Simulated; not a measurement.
# Run report: MoS2, single-point calculation

MoS2 (slab, 6 atoms in the cell), computed with DFT PBE+D3(BJ), scalar-relativistic, plane waves, PAW, PAW set soft_1, no spin polarisation.

Figures and captions count atoms from 1; the log counts them from 0 in places.

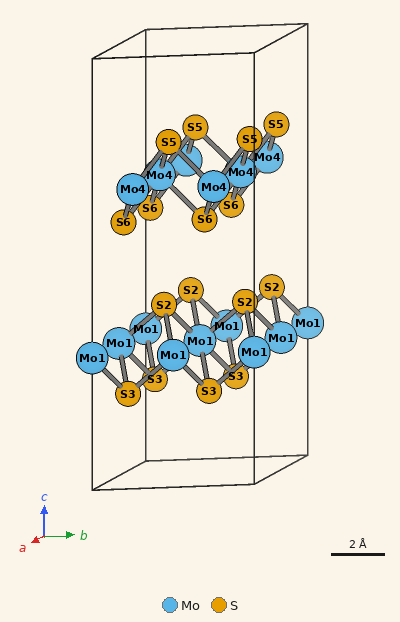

Figure 1. The structure as given in the input (ball-and-stick view of the 2 × 2 repeat of the cell, with the vacuum cut short, seen slightly off an axis; atoms are numbered from 1 in the order of the input). Near neighbours in the crystal (not all of them lie inside the picture): Mo has 6 S at 2.42 Å; S has 3 Mo at 2.42 Å.

Input file:
```yaml
crystal:
  lattice:
    - [3.134819177, 0.0, 0.0]
    - [-1.5674095885, 2.7148330435, 0.0]
    - [0.0, 0.0, 23.9379461696]
  atoms:
    - { symbol: Mo, position: [0.0, 0.0, 0.2552218348] }
    - { symbol: S, position: [0.3333333333, 0.6666666667, 0.3224576173] }
    - { symbol: S, position: [0.6666666667, 0.3333333333, 0.1879860523] }
    - { symbol: Mo, position: [1.0, 1.5, 0.5250433574] }
    - { symbol: S, position: [0.6666666667, 0.8333333333, 0.59227914] }
    - { symbol: S, position: [0.3333333333, 1.1666666667, 0.4578075749] }
basis:
  ecutwfc: 420
kpoints:
  mp_grid: { grid: [12, 12, 1] }
hamiltonian:
  xc: pbe
  pseudopotentials: { kind: paw, paw: { folder: soft_1 } }
  dispersion: d3bj
scf:
  occupations: { method: gaussian, width: 0.1 }
output:
  forces: true
  eigenvalues: true
  write_density: true
  write_potential: true
  elf: true
  volumetric_format: npy
efield:
  axis: 3
  dipole_correction: true
  ramp_width: 0.04
```

Hardware: 2 threads of Intel Xeon (Granite Rapids), 32 GiB of memory available, shared host.

Launched with:
```bash
dft run input.yaml --threads 2 --pin off --max-ram 6144MiB --backend cpu --events-out ev --progress --plain --runs-dir out
```

Output:
```
Engine: dft, x86_64-unknown-linux-gnu
Pseudopotentials: kind: paw
Pseudopotential: Mo, paw, valence charge 14, recommended cutoff 420 eV (normal), [file]
Pseudopotential: S, paw, valence charge 6, recommended cutoff 420 eV (normal), [file]
Functional definition: PBE
  parameter kappa = 0.804
  parameter beta = 0.06672455060314922
  exchange = pbe_x(kappa = kappa, mu = beta*pi^2/3)
  correlation = pbe_c(beta = beta)
Crystal: 6 atoms, lattice volume = 203.724 Å³
Basis set: ecut = 420 eV, 3957 PW (Γ), exchange–correlation on 48×48×324 points (8 copies of the dense FFT grid, shifted against one another)
Bands: 32, of which v1, the nominal top of the filled ones, is band 26 counted from 1 (25 counted from 0)
Symmetry: 2 space group operations
k-points: 43 of 144 (time reversal used)
Non-local potential: Mo, projectors of the file, l = 0: 3, l = 1: 2, l = 2: 2, l = 3: 1
Non-local potential: S, projectors of the file, l = 0: 2, l = 1: 2, l = 2: 1
PAW form: soft (Blöchl's): semilocal exchange-correlation on the pseudo side does not see the compensation charge
PAW one-centre angular grid: Mo, 590 points (default); XC on 64 Gauss nodes
PAW one-centre angular grid: S, 110 points (default); XC on 64 Gauss nodes
Initial density: superposition of atomic densities (neutral atoms: chi_scale 0, normalization atom)
Initial wavefunctions: pseudopotential atomic-orbital guess
Functional: x = pbe(κ = 0.804, μ = 0.2195149727645171), c = pbe(β = 0.06672455060314922)
SCF iter   1: F=—  HF=-13529.241936 eV  |F-HF|=—  |Δ(HF+E_count)|=         —  Δρ=6.58e-2  dr2=1.50e1  ethr=3.10e-3  p=-0.000 e·Å  D=-1.31e-6 V/Å  ΔV_dip=0.00 eV  dr2_dipole=3.04e-7  V_vac-E_F(+/−)=5.44/5.44 eV  ⟨swp⟩=10.1  Hψ=8486  notcnv=0
efield: sawtooth ramp at fractional position 0.8701 (placed from the atoms, in the widest stretch of the axis that holds none; the zero of the levels goes with the place), width 0.0400; the density the first Hamiltonian is built on has a dipole p = -0.000 e·Å; the dipole correction subtracts the counter field D = -1.31e-6 V/Å, which shifts the + side's vacuum level by +0.00 eV against the − side's; the planar-averaged density in the ramp window peaks in size at 1.8e-6 e/Å³
preconditioner: auto → LDOS  [metal: Δε(μ)=0.037 eV  Ē_g=8.291 eV  σ=0.100 eV  W_gap=0.21  n_scr=16 (ndim 8)  ℏωp=15.6 eV  f_vac=0.452  D(μ)=3.44/eV (n_scr^D=12)  β→1.0]
SCF iter   2: F=—  HF=-13526.906696 eV  |F-HF|=—  |Δ(HF+E_count)|=    2.34e0  Δρ=3.76e-2  dr2=2.93e0  ethr=3.10e-3  p=0.001 e·Å  D=1.08e-3 V/Å  ΔV_dip=-0.03 eV  dr2_dipole=9.72e-6  V_vac-E_F(+/−)=4.68/4.70 eV  ⟨swp⟩=3.7  Hψ=3909  notcnv=0  defer=49
SCF iter   3: F=—  HF=-13526.250488 eV  |F-HF|=—  |Δ(HF+E_count)|=   6.56e-1  Δρ=9.03e-3  dr2=2.17e-1  ethr=3.10e-3  p=-0.000 e·Å  D=-2.67e-4 V/Å  ΔV_dip=0.01 eV  dr2_dipole=3.13e-5  V_vac-E_F(+/−)=5.25/5.25 eV  ⟨swp⟩=3.4  Hψ=3519  notcnv=0  defer=44
SCF iter   4: F=—  HF=-13526.185782 eV  |F-HF|=—  |Δ(HF+E_count)|=   6.47e-2  Δρ=1.59e-3  dr2=5.85e-3  ethr=4.18e-4  p=-0.000 e·Å  D=-4.14e-5 V/Å  ΔV_dip=0.00 eV  dr2_dipole=7.86e-6  V_vac-E_F(+/−)=5.12/5.11 eV  ⟨swp⟩=2.6  Hψ=2814  notcnv=0  defer=44
SCF iter   5: F=—  HF=-13526.186256 eV  |F-HF|=—  |Δ(HF+E_count)|=   4.74e-4  Δρ=2.97e-4  dr2=2.26e-4  ethr=1.12e-5  p=-0.000 e·Å  D=-1.15e-5 V/Å  ΔV_dip=0.00 eV  dr2_dipole=7.90e-7  V_vac-E_F(+/−)=5.10/5.10 eV  ⟨swp⟩=2.4  Hψ=2460  notcnv=0  defer=43
SCF iter   6: F=—  HF=-13526.186321 eV  |F-HF|=—  |Δ(HF+E_count)|=   6.50e-5  Δρ=7.10e-5  dr2=6.70e-6  ethr=4.35e-7  p=-0.000 e·Å  D=-5.38e-7 V/Å  ΔV_dip=0.00 eV  dr2_dipole=7.59e-9  V_vac-E_F(+/−)=5.10/5.10 eV  ⟨swp⟩=2.4  Hψ=2331  notcnv=0  defer=43
SCF iter   7: F=—  HF=-13526.186351 eV  |F-HF|=—  |Δ(HF+E_count)|=   3.00e-5  Δρ=1.31e-5  dr2=2.51e-7  ethr=1.29e-8  p=0.000 e·Å  D=5.35e-9 V/Å  ΔV_dip=-0.00 eV  dr2_dipole=1.95e-10  V_vac-E_F(+/−)=5.10/5.10 eV  ⟨swp⟩=2.5  Hψ=2707  notcnv=0  defer=43
SCF iter   8: F=-13526.186351 eV  HF=-13526.186351 eV  |F-HF|=1.04e-9  |Δ(HF+E_count)|=   3.31e-7  Δρ=3.15e-6  dr2=2.59e-8  ethr=1.92e-10  p=-0.000 e·Å  D=-1.89e-7 V/Å  ΔV_dip=0.00 eV  dr2_dipole=5.42e-11  V_vac-E_F(+/−)=5.10/5.10 eV  ⟨swp⟩=18.4  Hψ=13560  notcnv=0
SCF 1 converged in 8 iterations: F = -13526.186351 eV  dr2 = 2.59e-8
  greatest PAW one-centre occupation: 0.999 electrons in one spin orbital (limit 2), on the Mo atom at site 3 (counted from 0), in its partial waves of l = 0
```

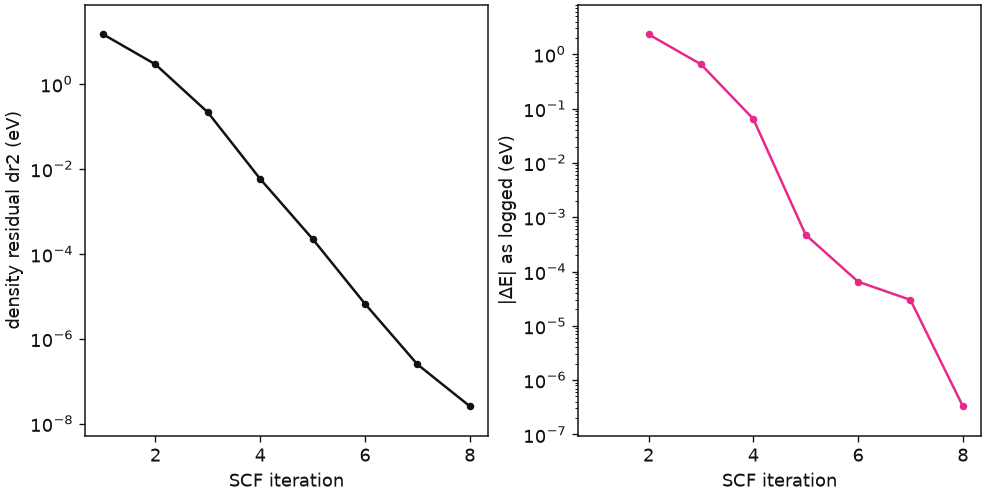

Figure 2. Convergence of the self-consistent field: density residual dr2 and size of the energy change against the SCF iteration. The residual falls at every step.

```
WARN: The output density's exchange-correlation potential varies sharply where the density is thin. Do not read a vacuum level from v_tot or v_xc, or from such a field of the output density. On a cell that repeats whose density bears no net charge and no dipole along the vacuum's axis use v_es (v_loc + v_h of the components); under efield.dipole_correction with no amplitude use v_es + v_field, which holds any external_charges[].barrier, or the levels of the report's work_function block, which leave it out; under a non-zero efield.amplitude the vacuum is tilted and has no level; on a cell that repeats and bears such a dipole with no correction it is tilted too, and efield.dipole_correction with no amplitude gives each side of its ramp a level where efield: is served; in a cell that repeats whose density bears a net charge (total_charge, or a fill off its count) it is curved and has none; of a slab under crystal.periodic whose density bears no net charge use v_es, which has a level on each side, short of where the two are joined; of another it falls or rises all the way out and has none; of a slab beside external_charges read slab_vacuum_level instead, which it has where they leave it neutral. The grid or the basis barely resolves most such structure, and the values can differ between equally converged runs; as a rule a tighter scf.convergence.dr2_threshold does not remove it. Where the density itself ripples (under the LDA too) a higher basis.ecutwfc lessens it. The files hold the spikes' plane waves up to the density's cutoff. Files: v_tot_of_output_density and the like, and their columns of v_z.tsv (output.write_potential); v_xc_of_output_density and the like, and their columns of v_comp_z.tsv (output.write_potential_components). Measured: with its Gaussian average of σ = 0.25 Å subtracted twice, the exchange-correlation potential is over 0.1 eV at 7 of the grid points where the equally averaged density (valence and model cores) is under 1e-3 e/Å³, and 0.142 eV at the most among them, at an averaged density of 7.4e-9 e/Å³. The input density's (outcome.potential() and, of a run that writes arrays, v_tot and v_xc) is over 0.1 eV, so measured, at 10 points of its own thin density, 0.115 eV at the most. See output.write_potential in the manual, Limitations
SCF converged after 8 iterations
Free energy (F): -13526.186351 eV
Harris-Foulkes:  -13526.186351 eV  (|F-HF|=1.04e-9)
Internal energy: -13526.170394 eV  (E = F + TS)
E sigma→0 (E₀):  -13526.178372 eV
Entropy (-TS):   -0.015957 eV (-2.660 meV/atom)
Fermi energy:    3.417968 eV
Dipole field:    D = -0.000010 V/Å  (p = -0.000011 e·Å, saw-weighted, corrected)
Work function:   Φ+ = 5.1012 eV   Φ− = 5.1010 eV
Levels:          The Fermi level and band energies are counted from a zero that moves with the ramp; work functions are not
--- Per-component energies (eV) ---
  E_band       = -709.603347
  E_kinetic    = 1267.447544
  E_local      = -32798.984063  (includes V_loc(G=0)·N_el)
  E_nonlocal   = 434.370191
  E_hartree    = 15757.436657
  E_xc         = -707.891316
  E_vxc        = -770.135443  (∫ρ·V_xc dr)
  E_paw        = -8857.328639  (= ΣΔE_a)
  E_vpaw       = -357.188292  (= ΣTr[D̂ρ^β])
  E_aug_tail   = 0.000091  (compensation charges beyond the density's cutoff)
  E_efield     = 0.000000  (sawtooth field / dipole correction)
  E_vefield    = 0.000000  (∫n·V_field dr)
  E_ewald      = 11380.975873
  E_disp       = -2.196732  (pairwise vdW)
  E_smearing   = -0.015957  (= −TS)
  E_closure    = -0.000000  (closes the sum)
  Σ components = -13526.186351   (vs F -13526.186351, Δ=0.00e0)
--- Forces (eV/Å), atoms counted from 1 ---
  atom   1  Mo    -0.01027872    -0.00593442     0.05068337
  atom   2  S      0.00491323     0.00283666     0.04839602
  atom   3  S      0.00536549     0.00309777     0.03099244
  atom   4  Mo    -0.01027866    -0.00593439    -0.05067329
  atom   5  S      0.00536598     0.00309805    -0.03098965
  atom   6  S      0.00491304     0.00283655    -0.04839011
  max |Σ_I F_I| component: 1.88e-5 eV/Å
--- Band table (eV; the first three rows and the last of 43) ---
  k-point 0: bands = ["-58.3352", "-58.3352", "-32.4165", "-32.4164", "-32.2664", "-32.2664", "-32.2637", "-32.2637", "-11.5940", "-11.4978", "-10.4990", "-10.3558", "-3.2731", "-2.8852", "-0.2703", "-0.2666", "-0.2636", "-0.2613", "-0.1129", "0.7284", "2.1031", "2.5859", "2.5873", "2.5881", "2.5896", "2.6716", "3.3560", "3.3789", "3.4001", "3.4203", "6.6094", "6.6463"]
  k-point 1: bands = ["-58.3321", "-58.3321", "-32.4107", "-32.4107", "-32.2949", "-32.2949", "-32.2709", "-32.2709", "-11.4804", "-11.3844", "-10.4545", "-10.3163", "-3.1275", "-2.7397", "-0.9090", "-0.6930", "-0.2006", "-0.2006", "0.4330", "1.0105", "1.8741", "1.9318", "2.2130", "2.2131", "2.2327", "2.6076", "3.5225", "3.6170", "3.7358", "3.7359", "6.2871", "6.3267"]
  k-point 2: bands = ["-58.3239", "-58.3239", "-32.3952", "-32.3952", "-32.3737", "-32.3737", "-32.2891", "-32.2891", "-11.1556", "-11.0610", "-10.3271", "-10.2038", "-2.7313", "-2.3492", "-1.5375", "-1.3040", "-0.0779", "-0.0779", "0.4370", "0.4948", "1.0204", "1.3720", "1.7537", "1.7537", "2.1399", "2.4032", "3.6505", "3.8691", "4.1284", "4.1284", "5.8014", "5.9338"]
  k-point 42: bands = ["-58.2899", "-58.2899", "-32.6863", "-32.6863", "-32.3646", "-32.3646", "-32.3302", "-32.3301", "-9.9289", "-9.8595", "-9.1571", "-9.0665", "-3.6700", "-3.5954", "-2.0189", "-1.8597", "-1.6814", "-1.3985", "-0.5346", "-0.5104", "0.3158", "0.7969", "1.1142", "1.3350", "1.9133", "1.9897", "4.7315", "4.7316", "5.2295", "5.3896", "6.7403", "6.8972"]
```

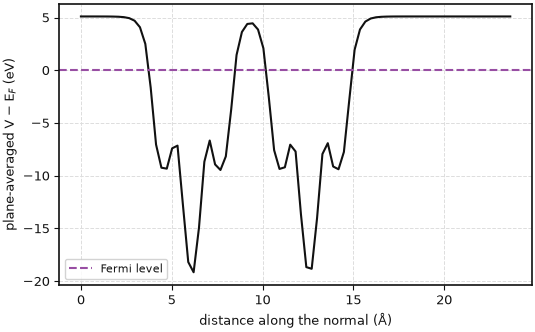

Figure 3. Plane average of the electrostatic potential energy of an electron across the cell, from the Fermi level. The vacuum level lies 5.10 eV above the Fermi level.

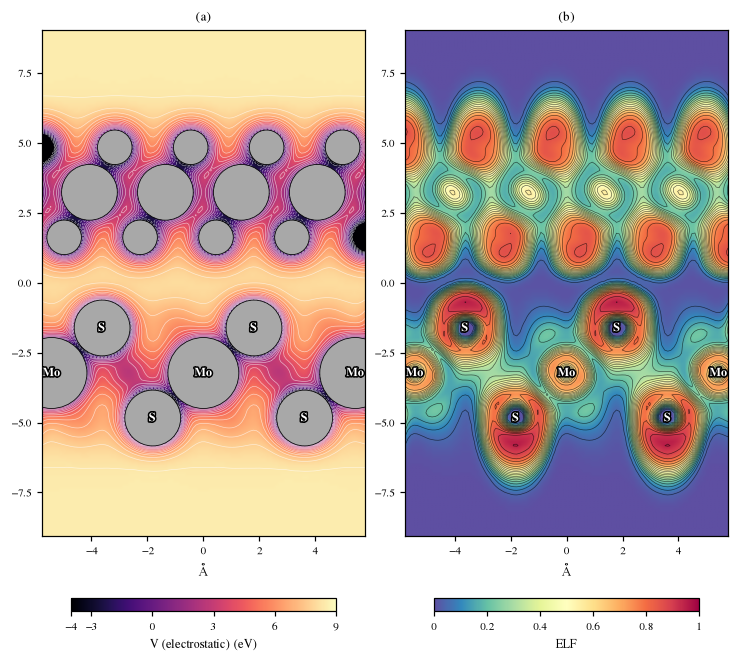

Figure 4. (a) electrostatic potential (local pseudopotential plus Hartree) felt by an electron; (b) electron localisation function on the (110) plane of the calculation cell, a cut from vacuum to vacuum. Grey discs, where drawn, cover atomic cores. Atoms in the plane: Mo and S. Mo–S (2.42 Å): the ELF is about 0.40 at the midpoint. The strong features right at Mo lie inside the PAW spheres (semicore, d or f shells) and say nothing about bonding. The fields are those of the smooth PAW valence density.

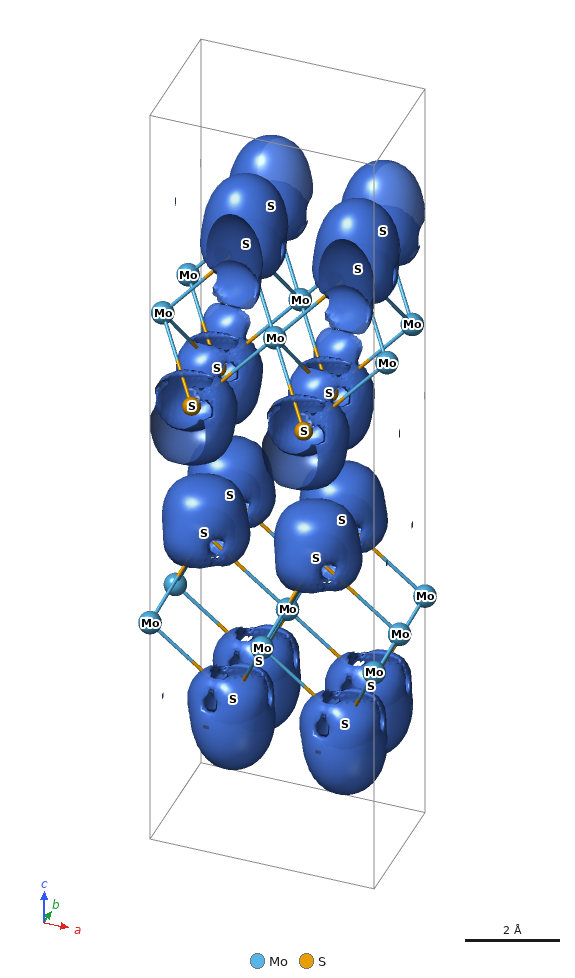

Figure 5. Isosurface of the ELF at 0.8 (blue), seen slightly off an axis. Only the valence region is drawn (cores and ρ < 0.01 e/Å³ removed). Sticks mark near contacts. Counts are for one cell; the picture repeats the cell along the surface.  Values along the shortest contacts: Mo–S (2.42 Å): the ELF is about 0.40 at the midpoint.

Key numbers:

- outcome: converged
- electrons treated: 52
- free energy: −13526.1864 eV
- work function, top face: 5.10 eV
- work function, bottom face: 5.10 eV
- Fermi energy: 3.418 eV
- gap on the k-point mesh: none (metallic)
- work function (upper face): 5.10 eV
- largest force (length of the vector): 0.052 eV/Å
- wall time: 9.8 s (CPU time 19 s)
- peak memory: 0.59 GiB

Warnings of the run: the exchange-correlation potential is rough where the density is thin.
